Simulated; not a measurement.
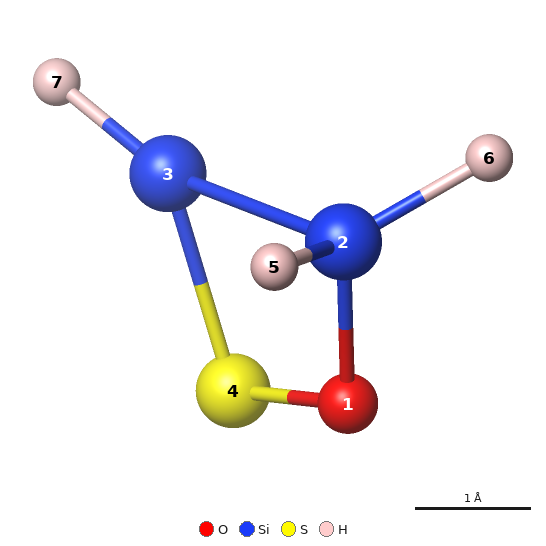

Atoms carry their numbers in the input. Charge +1, singlet. The geometry was computed by an optimisation with PBE0-D4/def2-TZVP. No frequency run is at hand to confirm it as a minimum.

What are the angles Si2–O1–S4, O1–Si2–Si3, O1–Si2–H5, Si3–Si2–H5, H5–Si2–H6, Si2–Si3–S4, Si2–Si3–H7, S4–Si3–H7, O1–S4–Si3?

```
     angle  degrees
 Si2–O1–S4    111.3
O1–Si2–Si3     80.4
 O1–Si2–H5    112.3
Si3–Si2–H5    114.5
 H5–Si2–H6    117.2
Si2–Si3–S4     76.9
Si2–Si3–H7    160.1
 S4–Si3–H7    123.1
 O1–S4–Si3     91.5
```

The PBE0-D4/def2-TZVP run behind this (7 atoms in its input) needed 28 s (wall time) on 2 threads of Arm Neoverse V2. The host was shared, so the time is rough. The program was a development build.
